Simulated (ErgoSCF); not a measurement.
**CH2BN (BH2(CN)), step by step**

We compute the energy (BP86/3-21G), then a single-point energy (BP86/6-31G), then the energy (BP86/6-31+G*), then a single-point energy (BP86/6-31++G**), then a single-point energy (BP86/6-311++G**), then a single-point energy (BP86/6-311++G(2d,2p)), then a single-point energy (BP86/6-311++G(3df,3pd)) of CH2BN (BH2(CN)). 

The calculation is run with ErgoSCF 3.8.

### Step 1. The molecule

CH2BN has 5 atoms, charge 0, and is taken as a singlet. SMILES: `[H]B([H])C#N`. Geometry: relaxed at GFN2-xTB.

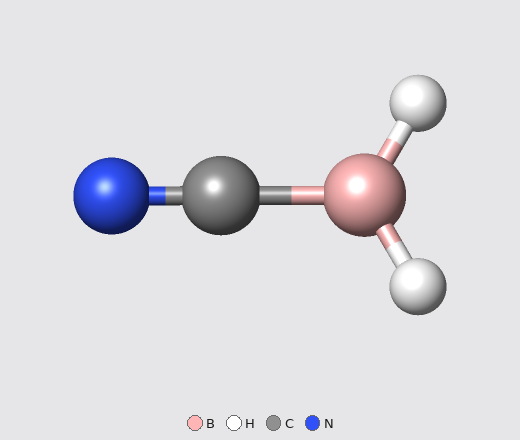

Viewed from a chosen angle; boron pink, hydrogen white, carbon grey, nitrogen blue.

### Step 2. The energy at BP86/3-21G (run 1)

Contents of ergo.in:

```
set_nthreads(1)
molecule_inline
B    0.57398541   0.99694391   0.01606267
H    2.77574312   0.95618252   0.11020883
H   -0.56364861   2.88372207  -0.05096591
C   -0.85164287  -1.47702884  -0.02277120
N   -1.93443704  -3.35981967  -0.05253439
EOF
scf.output_mulliken_pop = 1
tmpdir = "."
scf.convergence_threshold = 1e-06
scf.use_diagonalization = 1
scf.max_number_of_iterations = 70
basis = "3-21G"
run "BP86"
```

The basis set 3-21G is read from a file made from the Basis Set Exchange's data (not shown).

Run with:

```sh
$ ergo ergo.in
```

The log of the run:

```text
INMA ERGO version 3.8
INMA reading input from file ergo.in
INMA B (charge=5.0) 0.573985 0.996944 0.016063
INMA H (charge=1.0) 2.775743 0.956183 0.110209
INMA H (charge=1.0) -0.563649 2.883722 -0.050966
INMA C (charge=6.0) -0.851643 -1.477029 -0.022771
INMA N (charge=7.0) -1.934437 -3.359820 -0.052534
INMA  output_mulliken_pop := 1
INMA  convergence_threshold := 1e-06
INMA  use_diagonalization := 1
INMA  max_number_of_iterations := 70
INMA  basis := 3-21G
INMA Basis really set to 3-21G
INMA running BP86
INDF      This is a DFT calculation of type: BP86
INDF Weighted mixed functional:
INDF                      PZ81:    1.00000
INDF                      P86c:    1.00000
INDF                     Becke:    1.00000
INDF                    Slater:    1.00000
INMA Running BP86
INSC SCF_general constructor, number of basis functions: 31
INSC Min internuclear distance:      2.17215 a.u.  =      1.14945 Angstrom
INSC Max internuclear distance:      6.39225 a.u.  =      3.38263 Angstrom
INSC Euclidean norm of overlap matrix =          3.68085439868  (acc 1.49e-08)
INSC Euclidean norm of invCholFactor after truncation =          8.92616192191
INSC Beginning of SCF cycle 1
INDF Grid for charge 5: 34 radial points, 6380 total, r=21.416048
INDF Grid for charge 1: 29 radial points, 2902 total, r=12.621360
INDF Grid for charge 6: 34 radial points, 6428 total, r=18.121271
INDF Grid for charge 7: 34 radial points, 6236 total, r=14.826495
INDF Generating Turbo grid Radint = 5e-09 AngInt: [ 6 29 ]
INDF Grid pruned from 24848 to 23900 grid points.
INDF Electrons:  20.0000237   1e-06: xc energy -10.461838 (serial)
INSC nuclearEnergy, energy_2el, energy = 46.535006, 66.604651, -69.744181
INSC Energy   1 =        -69.74418110497
INSC maxabs FDS-SDF is      5.1
INDE E_HOMO =         -0.95176736182
INDE E_LUMO =         -0.65452551906
INSC Beginning of SCF cycle 2
INDF Electrons:  20.0000061   3e-07: xc energy -20.368908 (serial)
INSC nuclearEnergy, energy_2el, energy = 46.535006, 118.261665, -105.887484
INSC Energy   2 =       -105.88748422672
INSC maxabs FDS-SDF is      1.6
INSC using DIIS to get combined Fock matrix, number of iters used for DIIS:  2
INDE E_HOMO =         -0.20791504377
INDE E_LUMO =         -0.01109904099
INSC Beginning of SCF cycle 3
INDF Electrons:  20.0000062   3e-07: xc energy -17.095249 (serial)
INSC nuclearEnergy, energy_2el, energy = 46.535006, 81.986871, -91.561902
INSC Energy   3 =        -91.56190205078  ( diff     14.325582175939019 )
INSC maxabs FDS-SDF is     1.19
INSC restarting DIIS because energy did not improve.
INSC mixing best Fock matrix so far with next one, stepLength =   0.400000
INDE E_HOMO =         -0.13790472262
INDE E_LUMO =         -0.11182306986
INSC Beginning of SCF cycle 4
INDF Electrons:  20.0000059   3e-07: xc energy -17.245936 (serial)
INSC nuclearEnergy, energy_2el, energy = 46.535006, 85.692966, -114.565957
INSC Energy   4 =       -114.56595697431  ( diff     -8.678472747585090 )
INSC maxabs FDS-SDF is    0.885
INSC mixing best Fock matrix so far with next one, stepLength =   0.400000
INSC increased steplength by factor 1.1, stepLength =   0.440000
INDE E_HOMO =         -0.22643787999
INDE E_LUMO =         -0.12295796443
INSC Beginning of SCF cycle 5
INDF Electrons:  20.0000088   4e-07: xc energy -17.479043 (serial)
INSC nuclearEnergy, energy_2el, energy = 46.535006, 88.722216, -117.464994
INSC Energy   5 =       -117.46499354138  ( diff     -2.899036567078497 )
INSC maxabs FDS-SDF is    0.757
INSC mixing best Fock matrix so far with next one, stepLength =   0.440000
INSC increased steplength by factor 1.1, stepLength =   0.484000
INDE E_HOMO =         -0.20287976863
INDE E_LUMO =         -0.11871819190
INSC Beginning of SCF cycle 6
INDF Electrons:  20.0000051   3e-07: xc energy -16.954466 (serial)
INSC nuclearEnergy, energy_2el, energy = 46.535006, 85.384276, -117.785214
INSC Energy   6 =       -117.78521448081  ( diff     -0.320220939424587 )
INSC maxabs FDS-SDF is     0.53
INSC mixing best Fock matrix so far with next one, stepLength =   0.484000
INSC increased steplength by factor 1.1, stepLength =   0.532400
INDE E_HOMO =         -0.29850624118
INDE E_LUMO =         -0.11188553075
INSC Beginning of SCF cycle 7
INDF Electrons:  20.0000068   3e-07: xc energy -17.237407 (serial)
INSC nuclearEnergy, energy_2el, energy = 46.535006, 86.477127, -117.758534
INSC Energy   7 =       -117.75853372521  ( diff      0.026680755596317 )
INSC maxabs FDS-SDF is    0.617
INSC restarting DIIS because energy did not improve.
INSC changing stepLength from   0.532400 to   0.266200
INSC mixing best Fock matrix so far with next one, stepLength =   0.266200
INDE E_HOMO =         -0.29351216924
INDE E_LUMO =         -0.12008867311
INSC Beginning of SCF cycle 8
INDF Electrons:  20.0000059   3e-07: xc energy -17.043413 (serial)
INSC nuclearEnergy, energy_2el, energy = 46.535006, 85.536540, -118.189675
INSC Energy   8 =       -118.18967518176  ( diff     -0.404460700951574 )
INSC maxabs FDS-SDF is   0.0889
INSC mixing best Fock matrix so far with next one, stepLength =   0.266200
INSC increased steplength by factor 1.1, stepLength =   0.292820
INDE E_HOMO =         -0.29350505496
INDE E_LUMO =         -0.13054684683
INSC Beginning of SCF cycle 9
INDF Electrons:  20.0000057   3e-07: xc energy -17.005416 (serial)
INSC nuclearEnergy, energy_2el, energy = 46.535006, 85.380980, -118.199150
INSC Energy   9 =       -118.19915015953  ( diff     -0.009474977765450 )
INSC maxabs FDS-SDF is   0.0376
INSC mixing best Fock matrix so far with next one, stepLength =   0.292820
INSC increased steplength by factor 1.1, stepLength =   0.322102
INDE E_HOMO =         -0.29802164261
INDE E_LUMO =         -0.13700167247
INSC Beginning of SCF cycle 10
INDF Electrons:  20.0000057   3e-07: xc energy -17.006666 (serial)
INSC nuclearEnergy, energy_2el, energy = 46.535006, 85.397346, -118.200176
INSC Energy  10 =       -118.20017637623  ( diff     -0.001026216705640 )
INSC maxabs FDS-SDF is   0.0271
INSC mixing best Fock matrix so far with next one, stepLength =   0.322102
INSC increased steplength by factor 1.1, stepLength =   0.354312
INDE E_HOMO =         -0.30064456987
INDE E_LUMO =         -0.14208332930
[... 50 further cycles ...]
INSC Beginning of SCF cycle 61
INDF Electrons:  20.0000057   3e-07: xc energy -16.994338 (serial)
INSC nuclearEnergy, energy_2el, energy = 46.535006, 85.372854, -118.200732
INSC Energy  61 =       -118.20073234294  ( diff      0.000000058872246 )
INSC maxabs FDS-SDF is 0.000198
INSC restarting DIIS because energy did not improve.
INSC changing stepLength from   0.003125 to   0.001563
INSC mixing best Fock matrix so far with next one, stepLength =   0.001563
INDE E_HOMO =         -0.30771124505
INDE E_LUMO =         -0.15178869004
INSC Beginning of SCF cycle 62
INDF Electrons:  20.0000057   3e-07: xc energy -16.994338 (serial)
INSC nuclearEnergy, energy_2el, energy = 46.535006, 85.372856, -118.200732
INSC Energy  62 =       -118.20073234233  ( diff      0.000000059482005 )
INSC maxabs FDS-SDF is 0.000199
INSC restarting DIIS because energy did not improve.
INSC changing stepLength from   0.001563 to   0.000781
INSC mixing best Fock matrix so far with next one, stepLength =   0.000781
INDE E_HOMO =         -0.30771127087
INDE E_LUMO =         -0.15178868634
INSC Beginning of SCF cycle 63
INDF Electrons:  20.0000057   3e-07: xc energy -16.994338 (serial)
INSC nuclearEnergy, energy_2el, energy = 46.535006, 85.372856, -118.200732
INSC Energy  63 =       -118.20073234203  ( diff      0.000000059788903 )
INSC maxabs FDS-SDF is   0.0002
INSC restarting DIIS because energy did not improve.
INSC changing stepLength from   0.000781 to   0.000391
INSC mixing best Fock matrix so far with next one, stepLength =   0.000391
INDE E_HOMO =         -0.30771128378
INDE E_LUMO =         -0.15178868449
INSC Beginning of SCF cycle 64
INDF Electrons:  20.0000057   3e-07: xc energy -16.994338 (serial)
INSC nuclearEnergy, energy_2el, energy = 46.535006, 85.372857, -118.200732
INSC Energy  64 =       -118.20073234187  ( diff      0.000000059942323 )
INSC maxabs FDS-SDF is   0.0002
INSC restarting DIIS because energy did not improve.
INSC changing stepLength from   0.000391 to   0.000195
INSC mixing best Fock matrix so far with next one, stepLength =   0.000195
INDE E_HOMO =         -0.30771129023
INDE E_LUMO =         -0.15178868356
INSC Beginning of SCF cycle 65
INDF Electrons:  20.0000057   3e-07: xc energy -16.994338 (serial)
INSC nuclearEnergy, energy_2el, energy = 46.535006, 85.372857, -118.200732
INSC Energy  65 =       -118.20073234180  ( diff      0.000000060019431 )
INSC maxabs FDS-SDF is   0.0002
INSC restarting DIIS because energy did not improve.
INSC changing stepLength from   0.000195 to   0.000098
INSC mixing best Fock matrix so far with next one, stepLength =   0.000098
INDE E_HOMO =         -0.30771129346
INDE E_LUMO =         -0.15178868310
INSC Beginning of SCF cycle 66
INDF Electrons:  20.0000057   3e-07: xc energy -16.994338 (serial)
INSC nuclearEnergy, energy_2el, energy = 46.535006, 85.372857, -118.200732
INSC Energy  66 =       -118.20073234176  ( diff      0.000000060058284 )
INSC maxabs FDS-SDF is   0.0002
INSC restarting DIIS because energy did not improve.
INSC changing stepLength from   0.000098 to   0.000049
INSC mixing best Fock matrix so far with next one, stepLength =   0.000049
INDE E_HOMO =         -0.30771129507
INDE E_LUMO =         -0.15178868287
INSC Beginning of SCF cycle 67
INDF Electrons:  20.0000057   3e-07: xc energy -16.994338 (serial)
INSC nuclearEnergy, energy_2el, energy = 46.535006, 85.372857, -118.200732
INSC Energy  67 =       -118.20073234174  ( diff      0.000000060077042 )
INSC maxabs FDS-SDF is   0.0002
INSC reset stepLength to   0.400000, restartCount = 3
INSC restarting DIIS because energy did not improve.
INSC changing stepLength from   0.400000 to   0.200000
INSC mixing best Fock matrix so far with next one, stepLength =   0.200000
INDE E_HOMO =         -0.30770468706
INDE E_LUMO =         -0.15178962992
INSC Beginning of SCF cycle 68
INDF Electrons:  20.0000057   3e-07: xc energy -16.994293 (serial)
INSC nuclearEnergy, energy_2el, energy = 46.535006, 85.372630, -118.200732
INSC Energy  68 =       -118.20073238465  ( diff      0.000000017163842 )
INSC maxabs FDS-SDF is 2.42e-05
INSC restarting DIIS because energy did not improve.
INSC changing stepLength from   0.200000 to   0.100000
INSC mixing best Fock matrix so far with next one, stepLength =   0.100000
INDE E_HOMO =         -0.30770799195
INDE E_LUMO =         -0.15178915631
INSC Beginning of SCF cycle 69
INDF Electrons:  20.0000057   3e-07: xc energy -16.994316 (serial)
INSC nuclearEnergy, energy_2el, energy = 46.535006, 85.372744, -118.200732
INSC Energy  69 =       -118.20073237218  ( diff      0.000000029637647 )
INSC maxabs FDS-SDF is 0.000109
INSC restarting DIIS because energy did not improve.
INSC changing stepLength from   0.100000 to   0.050000
INSC mixing best Fock matrix so far with next one, stepLength =   0.050000
INDE E_HOMO =         -0.30770964433
INDE E_LUMO =         -0.15178891948
INSC Beginning of SCF cycle 70
INDF Electrons:  20.0000057   3e-07: xc energy -16.994327 (serial)
INSC nuclearEnergy, energy_2el, energy = 46.535006, 85.372800, -118.200732
INSC Energy  70 =       -118.20073235920  ( diff      0.000000042619178 )
INSC maxabs FDS-SDF is 0.000155
TISC Main SCF loop took      4.36 usr cpu s       0.12 sys cpu s       4.47 wall s
INSC SCF: dipole_moment_x [atomic units] =       0.43127653
INSC SCF: dipole_moment_y [atomic units] =       0.74914869
INSC SCF: dipole_moment_z [atomic units] =       0.01208124
INSC Sum of Mulliken charges (electrons):      20.0000000
INSC Mulliken charge of atom 0 =       0.2357043
INSC Mulliken charge of atom 1 =       0.0568934
INSC Mulliken charge of atom 2 =       0.0568040
INSC Mulliken charge of atom 3 =       0.0156660
INSC Mulliken charge of atom 4 =      -0.3650677
INSC Sum of Mulliken atomic charges:      -0.0000000
```

The script printed:

```text
Inline main molecule with 5 atoms.
```

Wall time 4.8 s (1 thread of Arm Neoverse V2, shared host); peak memory 0.26 GiB.

The iterations ended before the threshold was met.

### Step 3. The energy at BP86/6-31G (run 2)

ergo.in: that of step 2 with these lines changed.

```diff
@@ -13,3 +13,3 @@
 scf.max_number_of_iterations = 70
-basis = "3-21G"
+basis = "6-31G"
 run "BP86"
```

The basis set 6-31G is read from a file made from the Basis Set Exchange's data (not shown).

Run with:

```sh
$ ergo ergo.in
```

The log of the run, shortened:

```text
[...]
INDF Weighted mixed functional:
[...]
INSC Energy   1 =        -69.84182205478
[...]
INDE E_LUMO =         -0.15216774105
[...]
INSC Energy  31 =       -118.82599404685  ( diff     -0.000000000003297 )
[...]
RESC CONVERGED after  31 iterations.
RESC FINAL ENERGY:       -118.82599404685
[...]
INSC SCF: dipole_moment_x [atomic units] =       0.48825956
INSC SCF: dipole_moment_y [atomic units] =       0.84815006
INSC SCF: dipole_moment_z [atomic units] =       0.01363585
[...]
```

Run time: 3.3 s. Hardware: 1 thread of Arm Neoverse V2, shared host; peak memory 0.26 GiB.

Runs 3 to 4 aren't shown in full; the table further down has their settings and results.

### Step 4. A single-point energy at BP86/6-311++G(d,p) (run 5)

ergo.in: that of step 3 with these lines changed.

```diff
@@ -13,3 +13,3 @@
 scf.max_number_of_iterations = 70
-basis = "6-31G"
+basis = "6-311++G**"
 run "BP86"
```

The basis set 6-311++G** is read from a file made from the Basis Set Exchange's data (not shown).

Run with:

```sh
$ ergo ergo.in
```

The log of the run, shortened:

```text
[...]
INDF Weighted mixed functional:
[...]
INSC Energy   1 =        -48.48313548775
[...]
INDE E_LUMO =         -0.16301172654
[...]
INSC Energy  34 =       -118.89290707510  ( diff     -0.000000000000853 )
[...]
RESC CONVERGED after  34 iterations.
RESC FINAL ENERGY:       -118.89290707510
[...]
INSC SCF: dipole_moment_x [atomic units] =       0.51912660
INSC SCF: dipole_moment_y [atomic units] =       0.90179044
INSC SCF: dipole_moment_z [atomic units] =       0.01445746
[...]
```

Wall time 19 s (1 thread of Arm Neoverse V2, shared host); peak memory 0.26 GiB.

Run 6 isn't shown in full; the table further down has it.

### Step 5. The energy at BP86/6-311++G(3df,3pd) (run 7)

ergo.in: that of step 4 with these lines changed.

```diff
@@ -13,3 +13,3 @@
 scf.max_number_of_iterations = 70
-basis = "6-311++G**"
+basis = "6-311++G(3df,3pd)"
 run "BP86"
```

The basis set 6-311++G(3df,3pd) is read from a file made from the Basis Set Exchange's data (not shown).

Run with:

```sh
$ ergo ergo.in
```

The log of the run, shortened:

```text
[...]
INDF Weighted mixed functional:
[...]
INSC Energy   1 =        -14.41662605282
[...]
INDE E_LUMO =         -0.16269410280
[...]
INSC Energy  14 =       -118.90129575163  ( diff     -0.000000000251646 )
[...]
RESC CONVERGED after  14 iterations.
RESC FINAL ENERGY:       -118.90129575163
[...]
INSC SCF: dipole_moment_x [atomic units] =       0.51297825
INSC SCF: dipole_moment_y [atomic units] =       0.89118837
INSC SCF: dipole_moment_z [atomic units] =       0.01429985
[...]
```

Run time: 81 s. Hardware: 1 thread of Arm Neoverse V2, shared host; peak memory 0.29 GiB.

### Step 6. All runs side by side

```csv
run,level,energy (Eh),wall time
1,BP86/3-21G,not converged,4.8 s
2,BP86/6-31G,-118.825994,3.3 s
3,BP86/6-31+G* (spherical functions),-118.861904,9.9 s
4,BP86/6-31++G** (spherical functions),not converged,28 s
5,BP86/6-311++G**,-118.892907,19 s
6,"BP86/6-311++G(2d,2p)",-118.896281,37 s
7,"BP86/6-311++G(3df,3pd)",-118.901296,81 s
```

Convergence of the total energy of singlet CH2BN with the basis set, against the last point:

```csv
basis set,from the last (mEh),wall time
6-31G,+75.302,3.3 s
6-31+G*,+39.392,9.9 s
6-311++G**,+8.389,19 s
"6-311++G(2d,2p)",+5.015,37 s
"6-311++G(3df,3pd)",+0.000,81 s
```

Convergence of the dipole moment of singlet CH2BN with the basis set, against the last point:

```csv
basis set,from the last (D),wall time
6-31G,-0.1262,3.3 s
6-31+G*,+0.0024,9.9 s
6-311++G**,+0.0312,19 s
"6-311++G(2d,2p)",+0.0213,37 s
"6-311++G(3df,3pd)",+0.0000,81 s
```

### Step 7. What came out

```
                                    quantity          value
 run 7, BP86/6-311++G(3df,3pd): total energy  -118.90130 Eh
run 7, BP86/6-311++G(3df,3pd): dipole moment         2.61 D
```

For the total energy of singlet CH2BN to stay within 10 mEh of the last point, 6-311++G** is the first point of the series from which all later ones do (19 s against 81 s). For the dipole moment of singlet CH2BN to stay within 0.1 D of the last point, 6-31+G* is the first point of the series from which all later ones do (9.9 s against 81 s). The dipole moment (its size) runs from 2.49 D (BP86/6-31G) to 2.65 D (BP86/6-311++G**). All runs together took 3 min, the longest 81 s. 2 of the 7 runs did not end normally.
